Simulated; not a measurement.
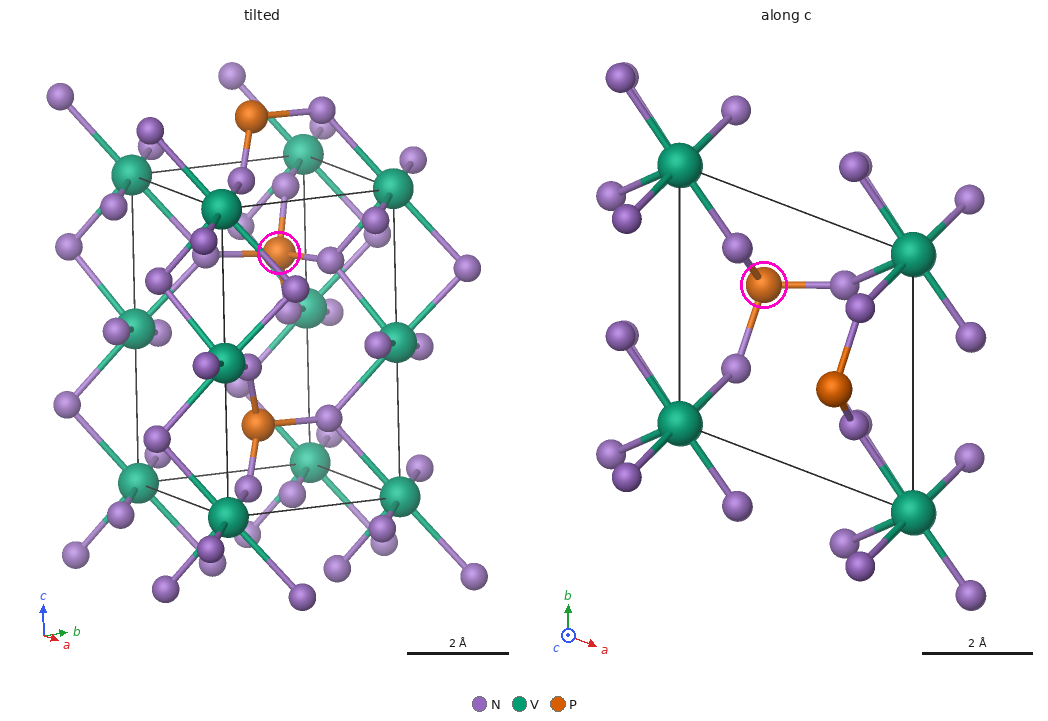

This ball-and-stick model is shown slightly off an axis and along the c axis. The outline marks the simulation cell. Atoms just outside the outline that bond to atoms inside are added.

Lattice: a = 4.575 Å, b = 4.720 Å, c = 6.152 Å, α = 90.30°, β = 93.21°, γ = 110.86°.

Treated as bonds: N–P up to 2.06 Å, N–V up to 2.46 Å (cut-off distances).

The composition is V2P2N7.

What is V bonded to?

Five N in a distorted square pyramidal arrangement at about 1.8 to 2.2 Å. Not all metal-metal contacts are counted.

Name the atom inside the ring and give its neighbours.

It is a phosphorus atom, bonded to four N in a distorted tetrahedral arrangement at about 1.5 to 1.6 Å.

Describe the connectivity.

The bonds build a three-dimensional framework.

What is drawn is a known structure type with a point defect put in, with the atoms shaken; it hasn't been relaxed. It was run through an electronic-structure code as a DFT input.

The run behind this (11 atoms in its input) needed 2.6 min of wall time on one thread (processor not recorded). The program was a development build.
